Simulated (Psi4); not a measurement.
# CSe (SMILES [C][Se]): B3LYP/cc-pVDZ (Cholesky decomposition, cholesky tolerance 1e-05, sweep point 7)

Aim: the vertical singlet–triplet gap of CSe at B3LYP/cc-pVDZ (Cholesky decomposition, cholesky tolerance 1e-05, sweep point 7), from 2 runs. 

Program for the calculation: Psi4 1.11.

4 further runs of the same task are left out: 2 for a known fault of the program, 2 set aside as unsound or not needed.

## (1) Starting point

The species is CSe (2 atoms), meant as a singlet with charge 0. SMILES: `[C][Se]`. Geometry: a GFN2-xTB relaxation, a rough one for these elements and not checked as a minimum.

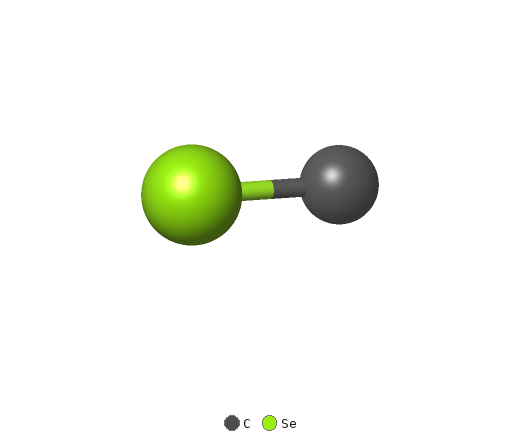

The structure, seen from a chosen angle (carbon dark grey, selenium green).

## (2) A single-point energy at B3LYP/cc-pVDZ (Cholesky decomposition, cholesky tolerance 1e-05, sweep point 7)

Input file input.dat:

```
memory 1600 mb

molecule molecule1 {
  0 1
  C      0.00000000     0.00000000     0.00000000
  Se     0.00000000     0.00000000     3.12609834
  units au
  symmetry c1
}

set {
  basis cc-pVDZ
  reference rks
  puream true
  scf_type cd
  dft_radial_points 99
  dft_spherical_points 590
  cholesky_tolerance 1e-05
}

E, wfn = energy("b3lyp", return_wfn=True)
```

Started as:

```console
psi4 -n 1 input.dat output.dat
```

output.dat:

```text
[...]
  Running in c1 symmetry.
[...]
  Nuclear repulsion =   65.257064177961851
[...]
  Multiplicity = 1
[...]
  Nalpha       = 20
  Nbeta        = 20
[...]
    Number of basis functions: 41
[...]
   @RKS iter   1: -2439.31753654653812   -2.39745e+00   1.99842e-02 DIIS/ADIIS
[...]
   @RKS iter   8: -2439.56699616510150   -2.31253e-08   9.59650e-07 DIIS
[...]
    Orbital Energies [Eh]
    ---------------------
    Doubly Occupied:
       1A   -453.956840     2A    -58.146896     3A    -52.199370
       4A    -52.199370     5A    -52.198477     6A    -10.279462
       7A     -7.874957     8A     -5.814877     9A     -5.814877
      10A     -5.814771    11A     -2.165898    12A     -2.163577
      13A     -2.163577    14A     -2.163514    15A     -2.163513
      16A     -0.802649    17A     -0.513169    18A     -0.329576
      19A     -0.329576    20A     -0.296425
[...]
  @RKS Final Energy: -2439.56699616510150
   => Energetics <=
    Nuclear Repulsion Energy =             65.2570641779618512
    One-Electron Energy =               -3522.5952187005646010
    Two-Electron Energy =                1092.1416844269672310
    DFT Exchange-Correlation Energy =     -74.3705260694660382
    Empirical Dispersion Energy =           0.0000000000000000
    VV10 Nonlocal Energy =                  0.0000000000000000
    Total Energy =                      -2439.5669961651019548
[...]
 Multipole Moments:
 ------------------------------------------------------------------------------------
     Multipole            Electronic (a.u.)      Nuclear  (a.u.)        Total (a.u.)
 ------------------------------------------------------------------------------------
 L = 1.  Multiply by 2.5417464519 to convert [e a0] to [Debye]
 Dipole X            :         -0.0000000            0.0000000           -0.0000000
 Dipole Y            :          0.0000000            0.0000000            0.0000000
 Dipole Z            :          3.2571774           -2.4316990            0.8254784
 Magnitude           :                                                    0.8254784
[...]
```

Run time: 9.6 s. Hardware: 1 thread of Intel Xeon 6975P-C (Granite Rapids), shared host; peak memory 0.59 GiB.

## (3) The triplet

Input file input.in:

```
memory 1600 mb

molecule {
  0 3
  C      0.00000000     0.00000000     0.00000000
  Se     0.00000000     0.00000000     3.12609834
  units au
  symmetry c1
}

set globals {
  basis                cc-pVDZ
  reference            uks
  puream               true
  scf_type             cd
  dft_radial_points    99
  dft_spherical_points 590
  cholesky_tolerance   1e-05
  maxiter              150
}

e = energy('b3lyp')
```

Started as:

```console
psi4 -n 1 input.in input.out
```

input.out:

```text
[...]
  Running in c1 symmetry.
[...]
  Nuclear repulsion =   65.257064177961851
[...]
  Multiplicity = 3
[...]
  Nalpha       = 21
  Nbeta        = 19
[...]
    Number of basis functions: 41
[...]
   @UKS iter   1: -2439.18106894728817   -2.26098e+00   2.05639e-02 ADIIS/DIIS
[...]
   @UKS iter  10: -2439.45774743865741   -6.28752e-08   7.70107e-07 DIIS
[...]
   @S^2 Observed:                2.025336744E+00
[...]
    Orbital Energies [Eh]
    ---------------------
    Alpha Occupied:
       1A   -453.953515     2A    -58.141720     3A    -52.195488
       4A    -52.194372     5A    -52.193043     6A    -10.289684
       7A     -7.869211     8A     -5.815097     9A     -5.809302
      10A     -5.803066    11A     -2.165452    12A     -2.162616
      13A     -2.157424    14A     -2.152958    15A     -2.152181
      16A     -0.806121    17A     -0.541452    18A     -0.367740
      19A     -0.346845    20A     -0.332261    21A     -0.179315
    Alpha Virtual:
      22A     -0.109077    23A      0.083699    24A      0.350864
      25A      0.404359    26A      0.415705    27A      0.419976
[...]
  @UKS Final Energy: -2439.45774743865741
   => Energetics <=
    Nuclear Repulsion Energy =             65.2570641779618512
    One-Electron Energy =               -3522.6491171193474656
    Two-Electron Energy =                1092.3271860866109364
    DFT Exchange-Correlation Energy =     -74.3928805838825298
    Empirical Dispersion Energy =           0.0000000000000000
    VV10 Nonlocal Energy =                  0.0000000000000000
    Total Energy =                      -2439.4577474386574067
[...]
 Multipole Moments:
 ------------------------------------------------------------------------------------
     Multipole            Electronic (a.u.)      Nuclear  (a.u.)        Total (a.u.)
 ------------------------------------------------------------------------------------
 L = 1.  Multiply by 2.5417464519 to convert [e a0] to [Debye]
 Dipole X            :         -0.0000000            0.0000000           -0.0000000
 Dipole Y            :         -0.0000000            0.0000000           -0.0000000
 Dipole Z            :          2.6318637           -2.4316990            0.2001647
 Magnitude           :                                                    0.2001647
[...]
```

Run time: 9.6 s. Hardware: 1 thread of Intel Xeon 6975P-C (Granite Rapids), shared host; peak memory 0.58 GiB.

## (4) Results

At B3LYP/cc-pVDZ (Cholesky decomposition, cholesky tolerance 1e-05, sweep point 7):

| quantity | value |
| --- | --- |
| singlet: total energy | -2439.56700 Eh |
| singlet: dipole moment | 2.10 D |
| singlet: HOMO energy | -8.07 eV |
| singlet: LUMO energy | -2.40 eV |
| singlet: HOMO–LUMO gap | 5.66 eV |
| triplet: total energy | -2439.45775 Eh |
| triplet: dipole moment | 0.51 D |
| triplet: HOMO energy (highest over α and β) | -4.88 eV |
| triplet: ⟨S²⟩ | 2.025 |
| vertical energy of the triplet above the singlet | 2.973 eV |

At this shape the triplet lies 2.97 eV (69 kcal/mol) above the singlet.
